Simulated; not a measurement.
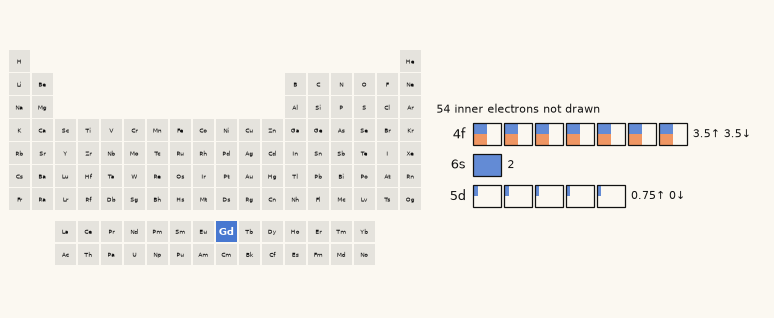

**Figure 1.** Left, the place of gadolinium in the periodic table; right, the outer shells as the input fills them: a box for each of the 2l + 1 orbitals, shaded by the share of the shell that is filled, up spin in the upper half and down spin in the lower, with the electron count at the right.

**Run report: Gd (charge +0.25), atomic calculation**

Gd (charge +0.25), configuration [Xe] 4f3.5 4f3.5 6s2 5d0.75 5d0. Level asked for: scalar-relativistic Kohn-Sham, SCAN, spin-polarised, spherical densities, finite nucleus (a radial solver).

### Input
```
Z 64
configuration [Xe] 4f3.5 4f3.5 6s2 5d0.75 5d0
relativity scalar-relativistic
functional scan,scan
spin polarised
nucleus finite rms 5.1569 fm
c 137.035999084
```

Energies in input and log are in hartree, lengths in bohr (the nuclear radius in fm).

### Log
```
1s      1   1.0000       -1843.78227975
2s      1   1.0000        -305.31918617
2p      1   3.0000        -271.56172572
3s      1   1.0000         -68.09953109
3p      1   3.0000         -57.56458006
3d      1   5.0000         -43.67032885
4s      1   1.0000         -13.92304689
4p      1   3.0000         -10.43222158
4d      1   5.0000          -5.59442579
4f      1   3.5000          -0.38910468
5s      1   1.0000          -1.93938442
5p      1   3.0000          -1.09633231
6s      1   1.0000          -0.21194375
5d      1   0.7500          -0.16229562
1s      2   1.0000       -1843.78227224
2s      2   1.0000        -305.31859881
2p      2   3.0000        -271.56120840
3s      2   1.0000         -68.09962356
3p      2   3.0000         -57.56462616
3d      2   5.0000         -43.67005896
4s      2   1.0000         -13.92250213
4p      2   3.0000         -10.43163596
4d      2   5.0000          -5.59340892
4f      2   3.5000          -0.38441681
5s      2   1.0000          -1.93826940
5p      2   3.0000          -1.08874864
6s      2   1.0000          -0.20102789
5d      2   0.0000          -0.48323386
Etot -11271.96001943912
Ekin 12102.762868142341
Encl -27488.996933202267
Eh 4363.792004124956
Exc -249.51795850415152
err 5.492894746220498e-05
it 134
```

### Outcome

```
                   quantity                      value
                    outcome              not converged
               total energy        −11271.9600 hartree
             kinetic energy         12102.7629 hartree
    electron–nucleus energy        −27488.9969 hartree
             Hartree energy          4363.7920 hartree
exchange–correlation energy        −249.517959 hartree
             SCF iterations                        134
                   hardware  1 CPU thread, shared host
                  wall time                      3.1 s
```

### What went wrong

The run did not meet its convergence test in 134 iterations, so its last values are not results.
